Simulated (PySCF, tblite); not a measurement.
# CH2O: protonation, part 2 of 2

tblite 0.8.0 and PySCF 2.14.0. Atoms count from 0.

## Step 7: Geometry optimisation with GFN2-xTB

This step treats CH₃O+, `C=[OH+]`.

What the job is given:

```
{"job": {"kind": "relax", "xc": "GFN2-xTB", "basis": "xTB"}, "charge": 1, "multiplicity": 1}
C      0.023500    -0.003800    -0.016600
O      1.173700    -0.200600    -0.049800
H     -0.734400    -0.828600     0.010700
H     -0.420800     1.052900    -0.035200
H      0.108900     0.053100    -1.053400
```

The program printed:

```text
step      E/eV     max force
  0    -191.72274    6.975
  1    -191.84490    5.004
  2    -192.15160    1.987
  3    -192.23562    1.683
  4    -192.28206    1.181
  5    -192.35516    0.400
  6    -192.36228    0.430
  7    -192.47013    2.246
  8    -192.66987    5.548
  9    -191.60115   15.491
 10    -192.62047    6.148
 11    -192.57556    5.891
 12    -192.44329    4.551
 13    -192.63267    6.470
 14    -192.48104    3.758
 15    -192.32049    2.030
 16    -192.52932    3.926
 17    -192.89459    6.577
 18    -192.54452    3.919
 19    -192.50674    2.956
 20    -192.67830    5.452
 21    -192.51854    2.960
 22    -192.49102    2.214
 23    -192.54256    3.747
 24    -192.79775    5.770
 25    -192.54997    3.677
 26    -192.55041    3.301
 27    -192.55040    3.569
 28    -192.55047    3.388
 29    -192.55044    3.509
 30    -192.55046    3.475
 31    -192.55031    3.643
 32    -192.55012    3.727
 33    -192.55522    5.037
 34    -192.54772    4.108
 35    -192.54441    4.382
 36    -192.55336    3.080
 37    -192.55354    3.200
 38    -192.55356    3.143
 39    -192.53843    2.067
 40    -192.55355    3.132
 41    -192.55355    3.118
 42    -192.55355    3.132
 43    -192.55355    3.130
 44    -192.55355    3.142
 45    -192.55354    3.151
 46    -192.55352    3.175
 47    -192.55348    3.210
 48    -192.55333    3.283
 49    -192.55296    3.408
 50    -192.55188    3.670
 51    -192.54888    4.109
 52    -192.54413    5.600
 53    -192.50359    6.062
 54    -192.51874    4.447
 55    -192.54575    3.683
 56    -192.46293    6.074
 57    -192.38374    8.281
 58    -192.46963    5.999
 59    -192.52038    3.061
 60    -192.51532    4.661
 61    -192.51632    4.648
 62    -192.48227    4.491
 63    -192.51693    4.697
 64    -192.51896    4.758
 65    -192.51553    4.531
 66    -192.51473    4.587
 67    -192.51098    4.752
 68    -192.48846    5.289
 69    -192.52977    4.109
 70    -192.53539    3.284
 71    -192.56184    3.043
 72    -192.56558    2.650
 73    -192.56319    2.783
 74    -192.56306    3.033
 75    -192.56358    2.923
 76    -192.56299    3.039
 77    -192.56291    3.047
 78    -192.56140    3.164
 79    -192.55013    3.293
 80    -192.56219    2.864
 81    -192.56614    2.771
 82    -192.57552    1.878
 83    -192.57792    2.060
 84    -192.58741    1.940
 85    -192.57670    2.134
 86    -192.60126    2.091
 87    -192.61593    2.285
 88    -192.55297    1.721
 89    -192.59046    2.210
 90    -192.54274    1.720
 91    -192.49024    1.894
 92    -192.55266    1.762
 93    -192.56961    1.855
 94    -192.52234    1.791
 95    -192.57154    1.836
 96    -192.64136    2.400
 97    -192.57070    2.933
 98    -192.60680    2.122
 99    -192.58235    2.020
100    -192.88198    3.820
101    -193.07018    6.215
102    -192.98712    6.072
103    -193.25966    6.963
104    -193.45437    7.140
105    -193.88112    7.059
106    -194.39322    5.306
107    -194.96641    3.123
108    -195.16360    3.100
109    -195.46251    1.877
110    -195.57643    1.918
111    -195.61814    1.229
112    -195.62885    0.596
113    -195.63473    1.376
114    -195.64418    0.649
115    -195.64538    0.545
116    -195.64682    0.471
117    -195.64963    0.435
118    -195.65359    0.413
119    -195.65716    0.361
120    -195.65974    0.368
121    -195.66174    0.367
122    -195.66374    0.313
123    -195.66507    0.203
124    -195.66542    0.064
125    -195.66546    0.006
```

Relaxation path: (not every step is listed) (the energy doesn't fall at every step)

| step | energy from step 0 (eV) | largest force (eV/Å) |
| --- | --- | --- |
| 0 | 0.0000 | 6.9753 |
| 1 | -0.1222 | 5.0037 |
| 2 | -0.4289 | 1.9870 |
| 3 | -0.5129 | 1.6830 |
| 4 | -0.5593 | 1.1808 |
| 5 | -0.6324 | 0.3999 |
| 6 | -0.6395 | 0.4298 |
| 7 | -0.7474 | 2.2457 |
| 8 | -0.9471 | 5.5478 |
| 19 | -0.7840 | 2.9558 |
| 30 | -0.8277 | 3.4745 |
| 41 | -0.8308 | 3.1177 |
| 52 | -0.8214 | 5.6004 |
| 63 | -0.7942 | 4.6966 |
| 74 | -0.8403 | 3.0326 |
| 85 | -0.8540 | 2.1342 |
| 96 | -0.9186 | 2.3996 |
| 107 | -3.2437 | 3.1228 |
| 118 | -3.9309 | 0.4130 |
| 120 | -3.9370 | 0.3684 |
| 121 | -3.9390 | 0.3668 |
| 122 | -3.9410 | 0.3128 |
| 123 | -3.9423 | 0.2033 |
| 124 | -3.9427 | 0.0636 |
| 125 | -3.9427 | 0.0064 |

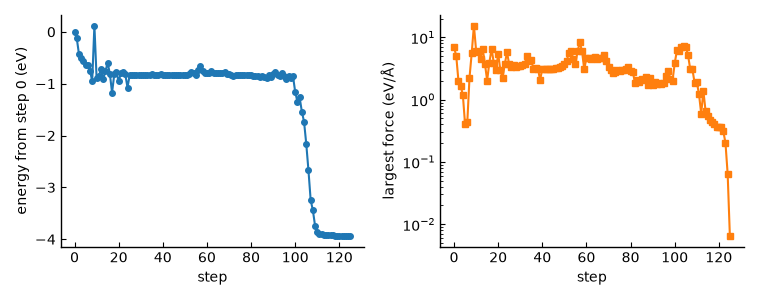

Energy and force, step by step.

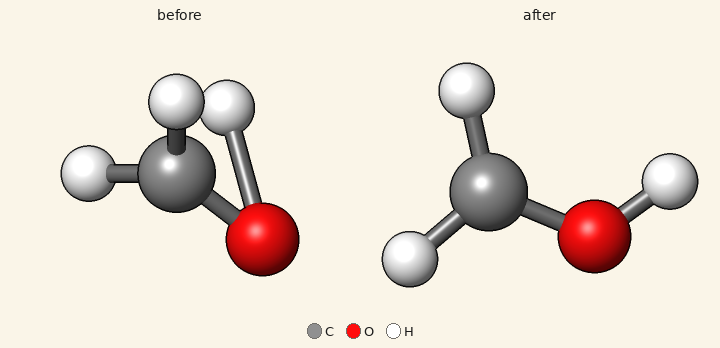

Before and after, at one scale.

Close pairs (by a distance rule), those that changed most:

| bond | before (Å) | after (Å) | change (Å) |
| --- | --- | --- | --- |
| C0–H4 | 1.042 | 1.936 | +0.894 |
| O1–H4 | 1.485 | 0.993 | -0.492 |
| C0–O1 | 1.167 | 1.222 | +0.054 |
| C0–H3 | 1.146 | 1.098 | -0.048 |
| C0–H2 | 1.120 | 1.100 | -0.020 |

The end geometry stands in the next job.

## Step 8: Infrared spectrum with GFN2-xTB

What the job is given:

```
{"job": {"kind": "ir", "xc": "GFN2-xTB", "basis": "xTB"}, "charge": 1, "multiplicity": 1}
C     -0.301168    -0.083992    -0.033934
O      0.897679    -0.031846    -0.264177
H     -0.616106    -0.634057     0.865354
H     -1.083168     0.375289    -0.653731
H      1.253662     0.447529    -1.057832
```

The program printed:

```text
mode    cm-1     km/mol
  1    1010.8    119.85
  2    1011.9    110.23
  3    1084.3    106.20
  4    1199.4    101.95
  5    1348.3     48.02
  6    1665.2     84.45
  7    2902.8     41.54
  8    2927.1     33.31
  9    3088.5    199.33
ZPE 97.126  H(298)-E 107.371  G(298)-E 39.362 kJ/mol  S 228.10 J/(mol K)
```

The strongest bands and the atoms that carry them (share of the mass-weighted mode):

| cm⁻¹ | km/mol | atoms |
| --- | --- | --- |
| 1011 | 119.8 | H4 50 %, H2 25 %, H3 20 % |
| 1012 | 110.2 | H4 56 %, H3 26 % |
| 1084 | 106.2 | H2 48 %, H3 22 %, C0 20 % |
| 1199 | 102.0 | H4 38 %, H2 19 %, C0 17 %, O1 14 % |
| 1348 | 48.0 | H3 52 %, H2 42 % |
| 1665 | 84.5 | C0 55 %, O1 39 % |
| 2903 | 41.5 | H2 69 %, H3 25 % |
| 3088 | 199.3 | H4 94 % |

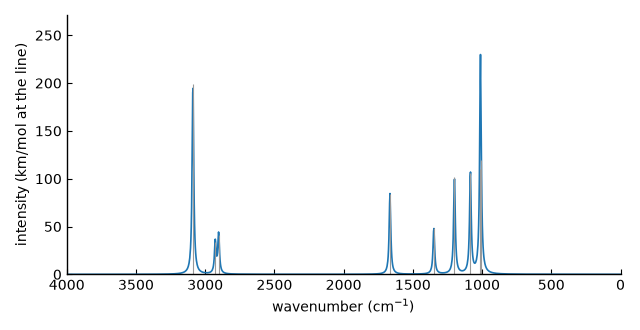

The infrared spectrum from these modes, unscaled. Lines are broadened to a width of 14 cm⁻¹ (Lorentzian).

## Step 9: Optimising the geometry at PBE0-D3(BJ)/def2-SVP

This step treats CH₃O+, `C=[OH+]`.

What the job is given:

```
{"job": {"xc": "PBE0", "basis": "def2-SVP", "d3": "d3bj", "grid": 1, "kind": "geom"}, "charge": 1, "multiplicity": 1}
C     -0.301168    -0.083992    -0.033934
O      0.897679    -0.031846    -0.264177
H     -0.616106    -0.634057     0.865354
H     -1.083168     0.375289    -0.653731
H      1.253662     0.447529    -1.057832
```

The program printed:

```text
step   0  E = -114.56873557  max force = 0.029264
step   1  E = -114.57012491  max force = 0.003691
step   2  E = -114.57016928  max force = 0.000850
step   3  E = -114.57017350  max force = 0.000634
step   4  E = -114.57017466  max force = 0.000082
optimisation converged
```

Wall time 1.9 s (1 thread of Arm Neoverse V2, shared host).

Relaxation path:

| step | energy from step 0 (eV) | largest force component (eV/Å) |
| --- | --- | --- |
| 0 | 0.0000 | 1.5048 |
| 1 | -0.0378 | 0.1898 |
| 2 | -0.0390 | 0.0437 |
| 3 | -0.0391 | 0.0326 |
| 4 | -0.0392 | 0.0042 |

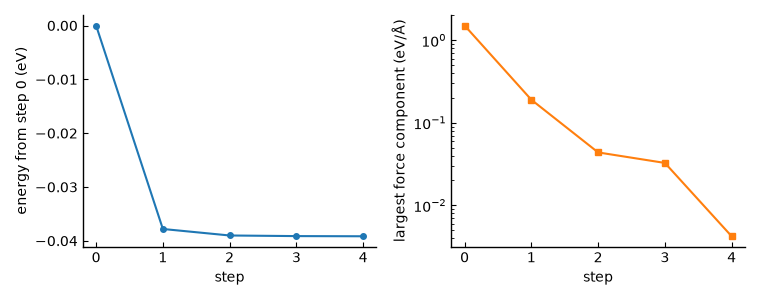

Energy and force, step by step.

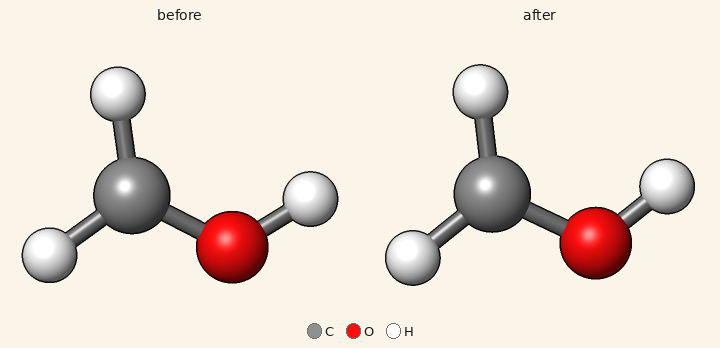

Before and after, at one scale.

Close pairs (by a distance rule), those that changed most:

| bond | before (Å) | after (Å) | change (Å) |
| --- | --- | --- | --- |
| C0–O1 | 1.222 | 1.240 | +0.018 |
| O1–H4 | 0.993 | 0.985 | -0.009 |
| C0–H3 | 1.098 | 1.104 | +0.005 |
| C0–H2 | 1.100 | 1.102 | +0.002 |

The final coordinates are the input of the step that follows.

| at the end point | value |
| --- | --- |
| point group (found at 0.08 Å tolerance) | Cs |
| rotational constants (GHz, main isotopes) | 196.8, 34.631, 29.450 |

## Step 10: Harmonic vibrations (CH₃O+): PBE0-D3(BJ)/def2-SVP

What the job is given:

```
{"job": {"xc": "PBE0", "basis": "def2-SVP", "d3": "d3bj", "grid": 2, "kind": "hessian"}, "charge": 1, "multiplicity": 1}
C     -0.295037    -0.098827    -0.015712
O      0.914046    -0.020012    -0.277985
H     -0.557518    -0.665368     0.892192
H     -1.064202     0.370769    -0.653243
H      1.155045     0.484914    -1.088163
```

The program printed:

```text
coarse grid: 4032 points
cycle   1  E = -114.5018259882  dE =  5.336e-01  |g| = 4.645e-01  |ddm| = 2.046e+00
cycle   2  E = -114.4179899344  dE =  8.384e-02  |g| = 8.199e-01  |ddm| = 7.704e-01
cycle   3  E = -114.5486254475  dE = -1.306e-01  |g| = 7.736e-02  |ddm| = 5.071e-01
cycle   4  E = -114.5497558355  dE = -1.130e-03  |g| = 1.673e-02  |ddm| = 5.805e-02
cycle   5  E = -114.5498159022  dE = -6.007e-05  |g| = 3.585e-03  |ddm| = 1.630e-02
cycle   6  E = -114.5498188621  dE = -2.960e-06  |g| = 3.081e-04  |ddm| = 3.079e-03
final grid: 38536 points
cycle   7  E = -114.5701817572  dE = -3.500e-06  |g| = 6.783e-03  |ddm| = 1.081e-02
cycle   8  E = -114.5701630561  dE =  1.870e-05  |g| = 1.197e-02  |ddm| = 1.098e-02
cycle   9  E = -114.5701907933  dE = -2.774e-05  |g| = 5.070e-04  |ddm| = 6.982e-03
cycle  10  E = -114.5701908512  dE = -5.786e-08  |g| = 5.740e-05  |ddm| = 4.301e-04
cycle  11  E = -114.5701908519  dE = -7.100e-10  |g| = 7.963e-06  |ddm| = 4.692e-05
cycle  12  E = -114.5701908519  dE = -1.384e-11  |g| = 1.207e-06  |ddm| = 6.526e-06
converged SCF energy = -114.5701908519

mode    cm-1
  1    1031.3
  2    1094.8
  3    1234.7
  4    1355.3
  5    1473.0
  6    1723.6
  7    3106.4
  8    3259.6
  9    3624.7
ZPE 107.087  H(298)-E 117.236  G(298)-E 49.252 kJ/mol  S 228.02 J/(mol K)
```

It took 6.8 s on 1 thread of Arm Neoverse V2, shared host; peak memory 0.68 GiB.

Zero-point energy 107.09 kJ/mol (xTB gave 97.13).

## Step 11: Single point (CH3O+): wB97X-D3(BJ)/def2-TZVP

Geometry: PBE0-D3(BJ)/def2-SVP.

What the job is given:

```
{"job": {"kind": "sp", "xc": "wB97X", "basis": "def2-TZVP", "d3": "d3bj", "grid": 2}, "charge": 1, "multiplicity": 1}
C     -0.295037    -0.098827    -0.015712
O      0.914046    -0.020012    -0.277985
H     -0.557518    -0.665368     0.892192
H     -1.064202     0.370769    -0.653243
H      1.155045     0.484914    -1.088163
```

The program printed:

```text
coarse grid: 4032 points
cycle   1  E = -114.7950632556  dE =  5.703e-01  |g| = 5.361e-01  |ddm| = 1.430e+00
cycle   2  E = -114.8135796456  dE = -1.852e-02  |g| = 5.558e-01  |ddm| = 5.225e-01
cycle   3  E = -114.8653758264  dE = -5.180e-02  |g| = 8.584e-02  |ddm| = 2.401e-01
cycle   4  E = -114.8665462670  dE = -1.170e-03  |g| = 1.942e-02  |ddm| = 4.790e-02
cycle   5  E = -114.8666251733  dE = -7.891e-05  |g| = 3.508e-03  |ddm| = 1.732e-02
cycle   6  E = -114.8666284465  dE = -3.273e-06  |g| = 8.931e-04  |ddm| = 4.101e-03
final grid: 38536 points
cycle   7  E = -114.8644959406  dE = -1.694e-05  |g| = 3.522e-03  |ddm| = 1.259e-02
cycle   8  E = -114.8644953677  dE =  5.730e-07  |g| = 3.986e-03  |ddm| = 2.624e-03
cycle   9  E = -114.8644979000  dE = -2.532e-06  |g| = 2.148e-04  |ddm| = 1.550e-03
cycle  10  E = -114.8644979112  dE = -1.124e-08  |g| = 5.419e-05  |ddm| = 1.533e-04
cycle  11  E = -114.8644979121  dE = -9.057e-10  |g| = 1.310e-05  |ddm| = 4.562e-05
converged SCF energy = -114.8644979121
```

Wall time 0.84 s (1 thread of Arm Neoverse V2, shared host).

## Step 12: Protonation: wB97X-D3(BJ)/def2-TZVP

This step combines the energies above: geometries from PBE0-D3(BJ)/def2-SVP, zero-point and thermal terms from PBE0-D3(BJ)/def2-SVP.

What the job is given:

```
{"job": {"kind": "pa", "geom": {"xc": "PBE0", "basis": "def2-SVP", "d3": "d3bj", "grid": 1}, "hess": 1, "level": {"xc": "wB97X", "basis": "def2-TZVP", "d3": "d3bj"}}, "charge": 0, "multiplicity": 1}
C      0.007208     0.002268    -0.011334
O      1.184402    -0.209219    -0.026818
H     -0.751834    -0.821009     0.007494
H     -0.418274     1.038252    -0.014582
```

Output (the driver's rows laid out field by field):

```text
protonation site by site, wB97X-D3(BJ)/def2-TZVP // PBE0-D3(BJ)/def2-SVP

row 1
  formula                 CH3O
  charge                  1
  multiplicity            1
  smiles                  C=[OH+]
  kept                    yes
  pieces                  1
  point_group             Cs
  atom                    1
  element                 O
  electronic              750.5
  enthalpy                719.86
  free_energy             690.17
  share_gas               1.0
```

Wall time 17 s (1 thread of Arm Neoverse V2, shared host).

Energy given off on adding a proton (kJ/mol, gas phase, 298 K for the thermal columns):

| site | product | electronic | enthalpy | free energy |
| --- | --- | --- | --- | --- |
| O1 | C=[OH+] | 750.5 | 719.9 | 690.2 |

## Step 13: Summary of results

What follows sums up all 2 parts.

| quantity | value |
| --- | --- |
| strongest single infrared mode (GFN2-xTB) | 1806 cm⁻¹, 151 km/mol |
| zero-point energy (GFN2-xTB) | 16.0 kcal/mol |
| point group | C2v |
| rotational constants (main isotopes) | 281.04, 39.13, 34.35 GHz |
| surface potential, least and greatest | -1.42 V and 1.29 V |
| proton affinity (−ΔH), O1 (wB97X-D3(BJ)/def2-TZVP) | 719.9 kJ/mol |

**Reading.** No mode is imaginary among the 6: a minimum at this level. The strongest single mode, at 1806 cm⁻¹, moves mainly C0 and O1. GFN2-xTB is a fitted tight-binding method: band positions and strengths are rough. Its intensities can rank the bands wrongly. The optimisation took 2 steps and gained 0.011 eV; among the close pairs (by a distance rule), C0–H3 changed most, from 1.103 to 1.120 Å (PBE0/def2-SVP). The proton affinity (−ΔH) at O1 is 719.9 kJ/mol at wB97X-D3(BJ)/def2-TZVP; zero-point and thermal terms move it by -30.6 kJ/mol from the electronic value.
